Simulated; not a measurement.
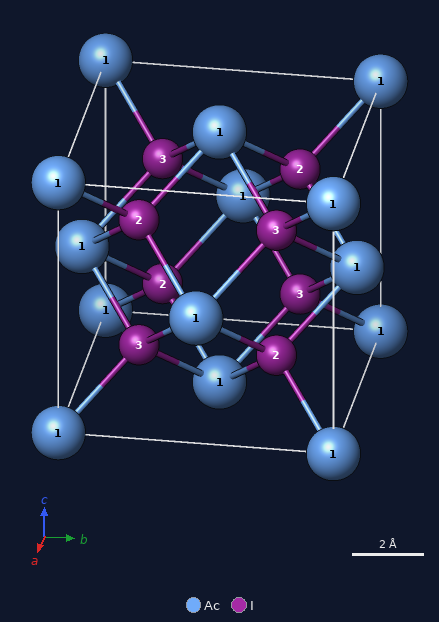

Figure 1. The structure (ball-and-stick view of the cell 4 times as large as that of the calculation, set on its symmetry axes, seen at an oblique angle; atoms are numbered from 1 in the order of the input). Near neighbours in the crystal (not all of them lie inside the picture): Ac has 8 I at 3.40 Å; I has 4 Ac at 3.40 Å.

# AcI2: single-point calculation

AcI2 (Fm-3m, 3 atoms in the cell), computed with DFT, PBEsol, plane waves, PAW.

The structure was built on a prototype by a generator; it need not be a known phase. The run did not end well. Figures and captions count atoms from 1; the log counts them from 0 in places.

## Input file
```yaml
crystal:
  lattice:
    - [0.0, 3.93167158, 3.93167158]
    - [3.93167158, 0.0, 3.93167158]
    - [3.93167158, 3.93167158, 0.0]
  atoms:
    - { symbol: Ac, position: [0.0, 0.0, 0.0] }
    - { symbol: I, position: [0.25, 0.25, 0.25] }
    - { symbol: I, position: [0.75, 0.75, 0.75] }
basis:
  ecutwfc: 600
  ecutrho_ratio: 5
kpoints:
  mp_grid: { grid: [8, 7, 9] }
hamiltonian:
  xc: pbesol
scf:
  occupations: { method: gaussian, width: 0.05 }
  max_iter: 80
output:
  forces: true
  stress: true
```

Command:
```bash
dft run input.yaml --threads 4 --pin off --max-ram 4096MiB --backend cpu --events-out ev --progress --plain --runs-dir out
```

## Log
```
Warning: crystal.symmetry: narrowed to the stabiliser of the k-point mesh — unitary ops 48 → 2; excluded 46 operations that carry a point of the 8×7×9 mesh (shift [0, 0, 0]) off the mesh (the run samples exactly the mesh kpoints.mp_grid names, as under crystal.symmetry.detect: false, and its converged state has the mesh's symmetry, not the crystal's; ε∞, the Born charges and the force constants of a linear response (`dielectric:` by the response, `phonons.method: dfpt`) are averaged over those of the crystal's operations that the state keeps within a tolerance, where `mesh_tensors`, `unaveraged_element` or `gamma_mean_max_change_ev_ang2` stands beside them; a row that `dielectric.field_direction` solves alone is averaged likewise, with nothing beside; a Γ-centred mesh of equal divisions is mapped onto itself by every operation and keeps the whole group, as does a half-shifted one under kpoints.further_shifts: images)
Engine: dft, x86_64-unknown-linux-gnu
Pseudopotentials: kind: paw
Pseudopotential: Ac, paw, valence charge 21, recommended cutoff 590 eV (normal), Ac.paw
Pseudopotential: I, paw, valence charge 17, recommended cutoff 420 eV (normal), I.paw
Functional definition: PBEsol
  exchange = pbesol_x
  correlation = pbesol_c
Crystal: 3 atoms, lattice volume = 121.552 Å³
Basis set: ecut = 600 eV, 4015 PW (Γ), exchange–correlation on 100×100×100 points (8 copies of the dense FFT grid, shifted against one another)
Bands: 32, of which v1, the nominal top of the filled ones, is band 28 counted from 1 (27 counted from 0)
Symmetry: 2 space group operations
k-points: 253 of 504
Non-local potential: Ac, projectors of the file, l = 0: 3, l = 1: 3, l = 2: 3, l = 3: 3
Non-local potential: I, projectors of the file, l = 0: 2, l = 1: 2, l = 2: 2, l = 3: 2
PAW form: soft (Blöchl's): semilocal exchange-correlation on the pseudo side does not see the compensation charge
PAW frozen core: Ac, regenerated for the run's functional, and the local potential with it (the file was generated under x = pbe(κ = 0.804, μ = 0.2195149727645171), c = pbe(β = 0.06672455060314922))
PAW frozen core: I, regenerated for the run's functional, and the local potential with it (the file was generated under x = pbe(κ = 0.804, μ = 0.2195149727645171), c = pbe(β = 0.06672455060314922))
PAW one-centre angular grid: Ac, 590 points (default); XC on 64 Gauss nodes
PAW one-centre angular grid: I, 590 points (default); XC on 64 Gauss nodes
Initial density: superposition of atomic densities (chi_scale 0.1, normalization cell, long waves kept (reshape's long-wave potential 0.00 eV rms))
Initial wavefunctions: pseudopotential atomic-orbital guess
Functional: x = pbesol(κ = 0.804, μ = 0.12345679012345678), c = pbesol(β = 0.046)
SCF iter   1: F=—  HF=-30732.798331 eV  |F-HF|=—  |Δ(HF+E_count)|=         —  Δρ=9.10e-2  dr2=2.78e1  ethr=3.10e-3  ⟨swp⟩=12.3  Hψ=54571  notcnv=0
preconditioner: auto → LDOS  [metal: Δε(μ)=0.000 eV  Ē_g=5.272 eV  σ=0.050 eV  W_gap=0.00  n_scr=26 (ndim 8)  ℏωp=13.9 eV  f_vac=0.083  D(μ)=17.12/eV (n_scr^D=258)  β→1.0]
SCF iter   2: F=—  HF=-30730.281134 eV  |F-HF|=—  |Δ(HF+E_count)|=    2.52e0  Δρ=7.14e-2  dr2=9.60e0  ethr=3.10e-3  ⟨swp⟩=4.4  Hψ=21471  notcnv=0  defer=6
SCF iter   3: F=—  HF=-30727.186938 eV  |F-HF|=—  |Δ(HF+E_count)|=    3.09e0  Δρ=3.25e-2  dr2=2.76e0  ethr=3.10e-3  ⟨swp⟩=6.2  Hψ=25336  notcnv=0  defer=8
SCF iter   4: F=—  HF=-30727.104126 eV  |F-HF|=—  |Δ(HF+E_count)|=   8.28e-2  Δρ=2.44e-2  dr2=1.90e0  ethr=3.10e-3  ⟨swp⟩=4.1  Hψ=12396  notcnv=0  defer=7
SCF iter   5: F=—  HF=-30726.761700 eV  |F-HF|=—  |Δ(HF+E_count)|=   3.42e-1  Δρ=1.21e-2  dr2=5.63e-1  ethr=3.10e-3  ⟨swp⟩=6.4  Hψ=17232  notcnv=0  defer=20
SCF iter   6: F=—  HF=-30726.588469 eV  |F-HF|=—  |Δ(HF+E_count)|=   1.73e-1  Δρ=3.81e-3  dr2=3.33e-2  ethr=1.02e-3  ⟨swp⟩=6.6  Hψ=17404  notcnv=0  defer=25
SCF iter   7: F=—  HF=-30726.577501 eV  |F-HF|=—  |Δ(HF+E_count)|=   1.10e-2  Δρ=5.32e-4  dr2=3.76e-4  ethr=6.05e-5  ⟨swp⟩=5.2  Hψ=15569  notcnv=0  defer=15
SCF iter   8: F=—  HF=-30726.577395 eV  |F-HF|=—  |Δ(HF+E_count)|=   1.06e-4  Δρ=2.22e-4  dr2=5.98e-5  ethr=6.83e-7  ⟨swp⟩=2.8  Hψ=15548  notcnv=0  defer=4
SCF iter   9: F=—  HF=-30726.577334 eV  |F-HF|=—  |Δ(HF+E_count)|=   6.18e-5  Δρ=6.85e-5  dr2=1.10e-5  ethr=1.09e-7  ⟨swp⟩=2.0  Hψ=13870  notcnv=0  defer=2
SCF iter  10: F=—  HF=-30726.577334 eV  |F-HF|=—  |Δ(HF+E_count)|=   3.16e-7  Δρ=1.98e-5  dr2=1.14e-6  ethr=2.00e-8  ⟨swp⟩=2.0  Hψ=11095  notcnv=0  defer=2
```

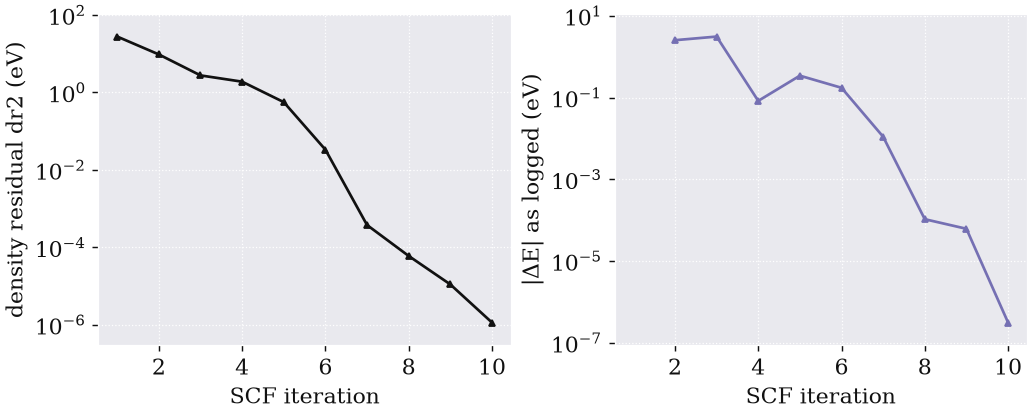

Figure 2. Convergence of the self-consistent field: density residual dr2 and size of the energy change against the SCF iteration. The run ended after 10 iterations.

## What the run reported

| quantity | value |
| --- | --- |
| outcome | stopped at the time limit |
| space group (tolerance 0.01 Å) | Fm-3m (225) |
| hardware | 4 threads of an x86-64 CPU, shared host |
| wall time | 42 s (CPU time 2.7 min) |
| peak memory | 1.5 GiB |

The input was spoiled on purpose: a mesh that breaks the symmetry (`kpoints.mp_grid.grid`). The mesh lacks the symmetry of the lattice, so spurious forces and shear stress can appear. The run was cut off by its time limit, so the output is incomplete. The program warns: the k-point mesh lowers the symmetry that the run can use.
